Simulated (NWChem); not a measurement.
## Single-point calculation, with input and output: GeH4O2

GeH4O2, computed with HF/cc-pVDZ, RHF (NWChem 7.3.0).

A bond length was changed on purpose from its optimised value.

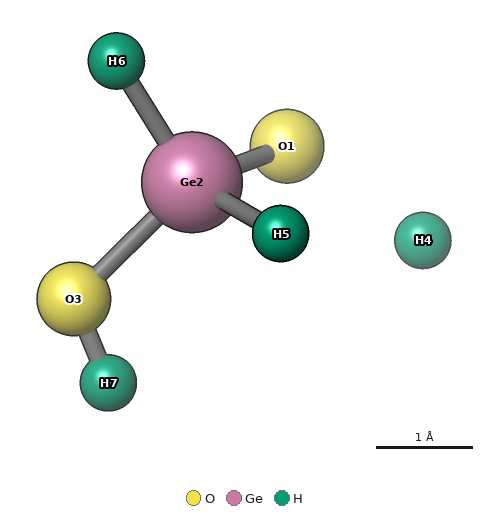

The structure (ball-and-stick view, seen at a tilt; atoms are numbered from 1 in the order of the input). Sticks mark near contacts. Bond lengths as drawn: Ge–H 1.52 to 1.54 Å, Ge–O 1.77 to 1.78 Å and H–O 0.96 Å.

**Input**
```python
from ase import Atoms
from ase.calculators.nwchem import NWChem

mol = Atoms(['O', 'Ge', 'O', 'H', 'H', 'H', 'H'], positions=[
    [-1.376424, -0.413840, 0.584632],
    [0.138376, 0.379160, 1.063832],
    [1.462276, -0.796740, 1.159132],
    [-1.634900, -0.418700, -1.122100],
    [0.478276, 1.462660, 0.019432],
    [-0.057624, 0.865260, 2.495832],
    [1.740476, -1.133040, 0.304732],
])

calc = NWChem(
    label='calc',
    theory='scf',
    memory='2200 mb',
    basis='cc-pVDZ',
    basispar='spherical bse',
    scf={'nopen': '0', 'rhf': None, 'thresh': '1e-08', 'maxiter': '80', 'print': 'low'},
    task='energy',
)
mol.calc = calc

print(f"energy = {mol.get_potential_energy():.6f} eV")
```

**File calc.nwi**
```
title "calc"

permanent_dir calc

scratch_dir calc

start calc

geometry units angstrom nocenter noautosym noautoz
  O  -1.3764240000000001e+00 -4.1383999999999999e-01 5.8463200000000004e-01
  Ge 1.3837600000000000e-01 3.7916000000000000e-01 1.0638320000000001e+00
  O  1.4622759999999999e+00 -7.9674000000000000e-01 1.1591320000000001e+00
  H  -1.6349000000000000e+00 -4.1870000000000002e-01 -1.1221000000000001e+00
  H  4.7827599999999998e-01 1.4626600000000001e+00 1.9432000000000001e-02
  H  -5.7624000000000002e-02 8.6526000000000003e-01 2.4958320000000001e+00
  H  1.7404759999999999e+00 -1.1330400000000000e+00 3.0473200000000000e-01
end

memory 2200 mb

basis spherical bse noprint
   * library cc-pVDZ
end

scf
  nopen 0
  rhf
  thresh 1e-08
  maxiter 80
  print low
end

task scf energy
```

Command:
```bash
export ASE_NWCHEM_COMMAND="nwchem PREFIX.nwi > PREFIX.nwo"
python run.py
```

**Output**
```
energy = -60606.760098 eV
```

**Key numbers**

```tsv
quantity	value
outcome	converged
total energy	−2227.257371 hartree
basis functions	75
hardware	1 thread of Intel Xeon (Granite Rapids), 16 GiB of memory available, shared host
wall time	79 s
peak memory	0.096 GiB
```
